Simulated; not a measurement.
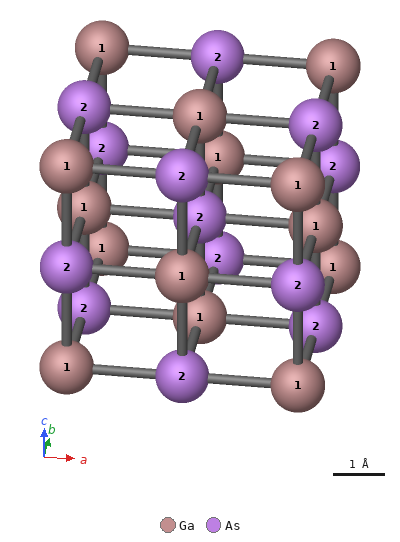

The structure (ball-and-stick view of the cell 4 times as large as that of the calculation, set on its symmetry axes, seen at an oblique angle; atoms are numbered from 1 in the order of the input).

# Single-point calculation of GaAs

GaAs (Fm-3m, 2 atoms in the cell), computed with DFT, PBE, PAW with the program's default frozen-core files, scalar-relativistic, no spin polarisation.

Its volume is 0.62 times that of the source entry. It belongs to a series of runs on one base structure; here: volume scaled by 0.62, to set the pressure. Figures and captions count atoms from 1; the log counts them from 0 in places.

### Input
```yaml
crystal:
  lattice:
    - [0.0, 2.299139164, 2.299139164]
    - [2.299139164, 0.0, 2.299139164]
    - [2.299139164, 2.299139164, 0.0]
  atoms:
    - { symbol: Ga, position: [0.0, 0.0, 0.0] }
    - { symbol: As, position: [0.5, 0.5, 0.5] }
kpoints:
  mp_grid: { grid: [15, 15, 15] }
scf:
  occupations: { method: fermi_dirac, width: 0.08 }
hamiltonian:
  xc: pbe
  pseudopotentials: { kind: paw }
output:
  forces: true
  stress: true
  eigenvalues: true
  write_density: true
  write_potential: true
  elf: true
  volumetric_format: npy
```

Launch command:
```bash
dft run input.yaml --threads 1 --pin off --max-ram 3584MiB --backend cpu --events-out ev --progress --plain --runs-dir out
```

### Log
```
Engine: dft, x86_64-unknown-linux-gnu
Pseudopotentials: kind: paw
Pseudopotential: Ga, paw, valence charge 13, recommended cutoff 420 eV (normal), Ga.paw
Pseudopotential: As, paw, valence charge 15, recommended cutoff 420 eV (normal), As.paw
Functional definition: PBE
  parameter kappa = 0.804
  parameter beta = 0.06672455060314922
  exchange = pbe_x(kappa = kappa, mu = beta*pi^2/3)
  correlation = pbe_c(beta = beta)
Crystal: 2 atoms, lattice volume = 24.307 Å³
Basis set: ecut = 420 eV, 531 PW (Γ), exchange–correlation on 48×48×48 points (8 copies of the dense FFT grid, shifted against one another)
Bands: 18, of which v1, the nominal top of the filled ones, is band 14 counted from 1 (13 counted from 0)
Symmetry: 48 space group operations
Space group: Fm-3m (ITA 225), of the structure as read, at distance tolerance 2.9e-5 Å
k-points: 120 of 3375
Non-local potential: Ga, projectors of the file, l = 0: 2, l = 1: 2, l = 2: 3, l = 3: 1
Non-local potential: As, projectors of the file, l = 0: 2, l = 1: 2, l = 2: 3, l = 3: 1
PAW form: soft (Blöchl's): semilocal exchange-correlation on the pseudo side does not see the compensation charge
PAW one-centre angular grid: Ga, 590 points (default); XC on 64 Gauss nodes
PAW one-centre angular grid: As, 590 points (default); XC on 64 Gauss nodes
Initial density: superposition of atomic densities (neutral atoms: chi_scale 0, normalization atom), corrected by the library's trained network
Initial wavefunctions: pseudopotential atomic-orbital guess
Functional: x = pbe(κ = 0.804, μ = 0.2195149727645171), c = pbe(β = 0.06672455060314922)
SCF iter   1: F=—  HF=-8636.166747 eV  |F-HF|=—  |Δ(HF+E_count)|=         —  Δρ=5.98e-3  dr2=3.30e-3  ethr=1.77e-3  ⟨swp⟩=5.1  Hψ=10462  notcnv=0
preconditioner: auto → Kerker (q_TF=auto, 2.793 Å⁻¹)  [metal: Δε(μ)=0.046 eV  Ē_g=27.041 eV  σ=0.080 eV  W_gap=0.14  n_scr=14 (ndim 8)  ℏωp=39.9 eV  f_vac=0.000  D(μ)=0.74/eV (n_scr^D=0)]
SCF iter   2: F=—  HF=-8636.166451 eV  |F-HF|=—  |Δ(HF+E_count)|=   2.96e-4  Δρ=3.08e-3  dr2=1.17e-3  ethr=1.18e-5  ⟨swp⟩=2.3  Hψ=4199  notcnv=0
SCF iter   3: F=—  HF=-8636.166401 eV  |F-HF|=—  |Δ(HF+E_count)|=   4.98e-5  Δρ=9.57e-4  dr2=1.32e-4  ethr=4.17e-6  ⟨swp⟩=2.0  Hψ=3845  notcnv=0
SCF iter   4: F=—  HF=-8636.166239 eV  |F-HF|=—  |Δ(HF+E_count)|=   1.63e-4  Δρ=3.26e-4  dr2=1.95e-5  ethr=4.70e-7  ⟨swp⟩=2.0  Hψ=3853  notcnv=0
SCF iter   5: F=—  HF=-8636.166256 eV  |F-HF|=—  |Δ(HF+E_count)|=   1.68e-5  Δρ=1.58e-4  dr2=5.72e-6  ethr=6.97e-8  ⟨swp⟩=2.1  Hψ=3882  notcnv=0
SCF iter   6: F=—  HF=-8636.166246 eV  |F-HF|=—  |Δ(HF+E_count)|=   9.54e-6  Δρ=8.40e-5  dr2=1.64e-6  ethr=2.04e-8  ⟨swp⟩=2.0  Hψ=3844  notcnv=0
SCF iter   7: F=—  HF=-8636.166245 eV  |F-HF|=—  |Δ(HF+E_count)|=   1.12e-6  Δρ=1.74e-5  dr2=4.29e-8  ethr=3.57e-10  ⟨swp⟩=6.3  Hψ=15002  notcnv=0
SCF iter   8: F=-8636.166245 eV  HF=-8636.166245 eV  |F-HF|=6.72e-9  |Δ(HF+E_count)|=   1.06e-9  Δρ=5.00e-6  dr2=4.96e-9  ethr=1.53e-10  ⟨swp⟩=8.1  Hψ=13501  notcnv=0
SCF 1 converged in 8 iterations: F = -8636.166245 eV  dr2 = 4.96e-9
  greatest PAW one-centre occupation: 0.999 electrons in one spin orbital (limit 2), on the As atom at site 1 (counted from 0), in its partial waves of l = 2
SCF converged after 8 iterations
Free energy (F): -8636.166245 eV
Harris-Foulkes:  -8636.166245 eV  (|F-HF|=6.72e-9)
Internal energy: -8636.151057 eV  (E = F + TS)
E sigma→0 (E₀):  -8636.158651 eV
Entropy (-TS):   -0.015188 eV (-7.594 meV/atom)
Fermi energy:    19.398142 eV
--- Per-component energies (eV) ---
  E_band       = -36.894288
  E_kinetic    = 237.262608
  E_local      = -2603.887579  (includes V_loc(G=0)·N_el)
  E_nonlocal   = -246.712190
  E_hartree    = 1448.691084
  E_xc         = -157.761578
  E_vxc        = -149.758720  (∫ρ·V_xc dr)
  E_paw        = -3819.846237  (= ΣΔE_a)
  E_vpaw       = -171.179866  (= ΣTr[D̂ρ^β])
  E_aug_tail   = -0.000105  (compensation charges beyond the density's cutoff)
  E_ewald      = -3493.897059
  E_smearing   = -0.015188  (= −TS)
  E_closure    = -0.000000  (closes the sum)
  Σ components = -8636.166245   (vs F -8636.166245, Δ=0.00e0)
--- Forces (eV/Å), atoms counted from 1 ---
  atom   1  Ga    -0.00000000     0.00000000     0.00000000
  atom   2  As     0.00000000    -0.00000000     0.00000000
  max |Σ_I F_I| component: 1.58e-30 eV/Å
--- Stress (GPa, compression-positive) ---
      102.375822       0.000000      -0.000000
        0.000000     102.375822      -0.000000
       -0.000000      -0.000000     102.375822
  P = ⅓ Tr σ = 102.3758 GPa (1023.758 kbar)
--- Band table (eV; the first three rows and the last of 120) ---
  k-point 0: bands = ["-16.7933", "-16.7933", "-16.7616", "-16.7616", "-16.7616", "1.3670", "3.3778", "3.3778", "3.4019", "3.4019", "3.4019", "19.3178", "19.3178", "19.3178", "24.9141", "26.7795", "26.7795", "26.7795"]
  k-point 1: bands = ["-16.7930", "-16.7930", "-16.7614", "-16.7610", "-16.7610", "1.4599", "3.3714", "3.3714", "3.3996", "3.4063", "3.4063", "18.5406", "19.2989", "19.2989", "25.2623", "26.5361", "26.9364", "26.9364"]
  k-point 2: bands = ["-16.7925", "-16.7925", "-16.7608", "-16.7593", "-16.7593", "1.7364", "3.3506", "3.3506", "3.3942", "3.4213", "3.4213", "16.8589", "19.2591", "19.2591", "24.9619", "26.8258", "26.8258", "27.3780"]
  k-point 119: bands = ["-16.7991", "-16.7847", "-16.7555", "-16.7521", "-16.7370", "2.7469", "3.3101", "3.3904", "3.4204", "3.5861", "8.4380", "11.1563", "11.5529", "12.6139", "23.3598", "25.3087", "27.1478", "28.1453"]
```

### File rho_z.tsv
```
# z_ang	rho[e/angstrom^3]
# format = dft-planar-average/11
# lattice	0.000000000	2.299139164	2.299139164
# lattice	2.299139164	0.000000000	2.299139164
# lattice	2.299139164	2.299139164	0.000000000
# sites	2
# site	31	0.000000000	0.000000000	0.000000000
# site	33	2.299139164	2.299139164	2.299139164
0.000000	2.020643e0
0.135478	1.821363e0
0.270956	1.368027e0
0.406434	9.307643e-1
0.541912	6.575997e-1
0.677390	5.424612e-1
0.812868	5.368782e-1
0.948347	6.240168e-1
1.083825	8.211094e-1
1.219303	1.137893e0
1.354781	1.524130e0
1.490259	1.855180e0
1.625737	1.987226e0
1.761215	1.855180e0
1.896693	1.524130e0
2.032171	1.137893e0
2.167649	8.211094e-1
2.303127	6.240168e-1
2.438605	5.368782e-1
2.574083	5.424612e-1
2.709561	6.575997e-1
2.845040	9.307643e-1
2.980518	1.368027e0
3.115996	1.821363e0
```

### File v_z.tsv
```
# z_ang	v_es[eV]	v_tot[eV]
# format = dft-planar-average/11
# xc	pbe
# density_cutoff_ev	1680
# datasets	Ga=:simpson_from_first_knot:soft	As=:simpson_from_first_knot:soft
# lattice	0.000000000	2.299139164	2.299139164
# lattice	2.299139164	0.000000000	2.299139164
# lattice	2.299139164	2.299139164	0.000000000
# sites	2
# site	31	0.000000000	0.000000000	0.000000000
# site	33	2.299139164	2.299139164	2.299139164
0.000000	1.075363e1	-1.706896e0
0.135478	1.076087e1	-1.691033e0
0.270956	1.076835e1	-1.654548e0
0.406434	1.066615e1	-1.710254e0
0.541912	1.038857e1	-1.928182e0
0.677390	1.012957e1	-2.121727e0
0.812868	1.022090e1	-2.006840e0
0.948347	1.083724e1	-1.459350e0
1.083825	1.184537e1	-5.900896e-1
1.219303	1.292022e1	3.367237e-1
1.354781	1.381243e1	1.107716e0
1.490259	1.441469e1	1.632450e0
1.625737	1.463078e1	1.822590e0
1.761215	1.441469e1	1.632450e0
1.896693	1.381243e1	1.107716e0
2.032171	1.292022e1	3.367237e-1
2.167649	1.184537e1	-5.900896e-1
2.303127	1.083724e1	-1.459350e0
2.438605	1.022090e1	-2.006840e0
2.574083	1.012957e1	-2.121727e0
2.709561	1.038857e1	-1.928182e0
2.845040	1.066615e1	-1.710254e0
2.980518	1.076835e1	-1.654548e0
3.115996	1.076087e1	-1.691033e0
```

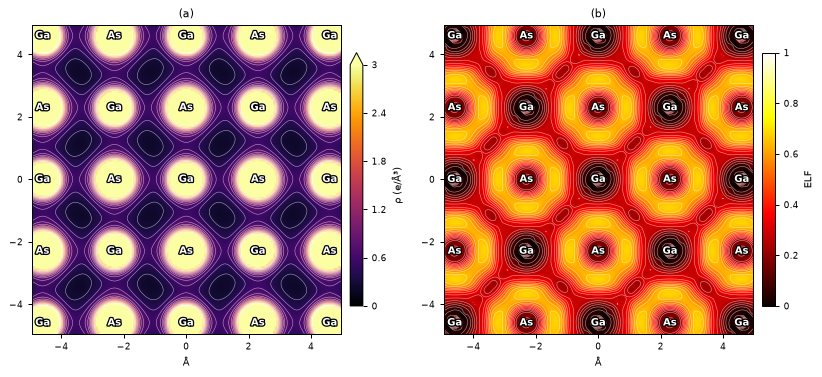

(a) valence charge density (pseudo); (b) electron localisation function on the (001) plane of the conventional cell. Atoms in the plane: Ga and As. Ga–As (2.30 Å): ρ is about 0.59 e/Å³ halfway; the ELF is about 0.60 at the midpoint. Away from the nuclei the density in this plane falls to 0.22 e/Å³ at its lowest. The strong features right at Ga lie inside the PAW spheres (semicore, d or f shells) and say nothing about bonding. Core electrons are frozen (PAW), so the fields are smoothed inside the atomic spheres.

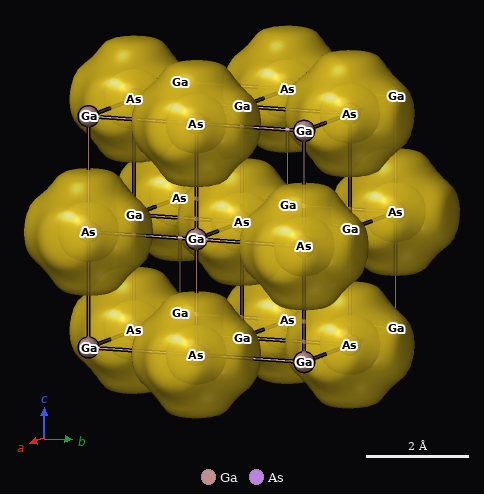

Isosurface of the ELF at 0.5 (yellow), seen slightly off an axis. Only the valence region is drawn (cores and ρ < 0.01 e/Å³ removed). Sticks mark near contacts. The outline is the cell set on symmetry axes. Along the contacts the grid gives the following. Ga–As (2.30 Å): the ELF is about 0.60 at the midpoint.

### Results in brief

| quantity | value |
| --- | --- |
| outcome | converged |
| space group (tolerance 0.01 Å) | Fm-3m (225) |
| electrons treated | 28 |
| free energy | −8636.1662 eV |
| Fermi energy | 19.398 eV |
| pressure | 102.38 GPa |
| largest force (length of the vector) | under 0.001 eV/Å |
| hardware | 1 thread of Intel Xeon (Sapphire Rapids), 64 GiB of memory available, shared host |
| wall time | 3.5 s |
| peak memory | 0.4 GiB |

### Notes

The cell is under a pressure of 102 GPa at this level, so it is not at its equilibrium volume.
